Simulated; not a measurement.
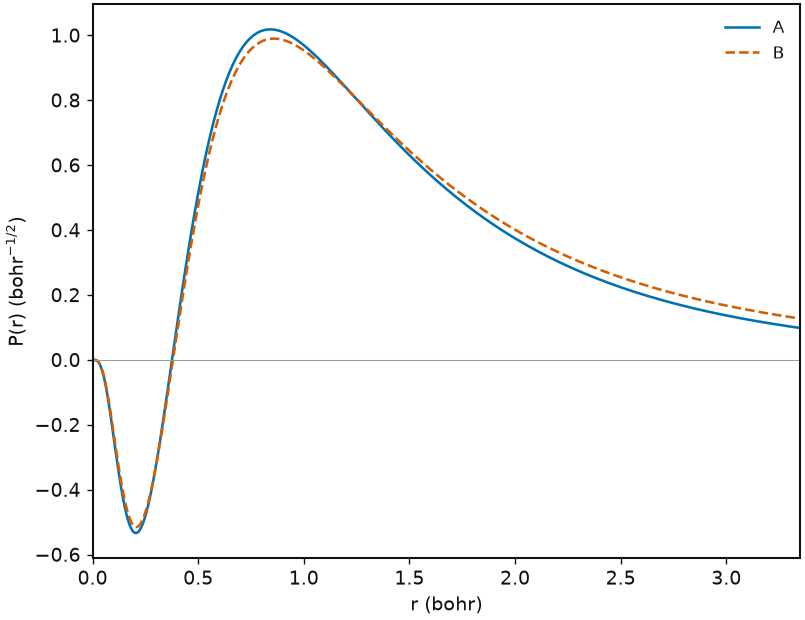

Two nuclei with the same 99 electrons, [Rn] 5f11 7s2 (5f5/2: 6, 5f7/2: 5), were computed: Es; Z = 99.6 with 99 electrons. The calculation used the in-house radial solver at this level: Dirac Kohn-Sham, PBE, spin-unpolarised, spherical densities, finite nucleus.

The plot shows P(r) = r R(r) of the 5f7/2 orbital in both runs (large components where relativistic).

### Which curve belongs to which run?

A is Z = 99.6 with 99 electrons (⟨r⟩ = 1.13 bohr, eigenvalue −10.9 eV); B is Es (⟨r⟩ = 1.20 bohr, eigenvalue −3.51 eV). The larger nuclear charge pulls the orbital in.

Cost: two timed runs behind this took 0.28 s of wall time each, on one thread (processor not recorded).
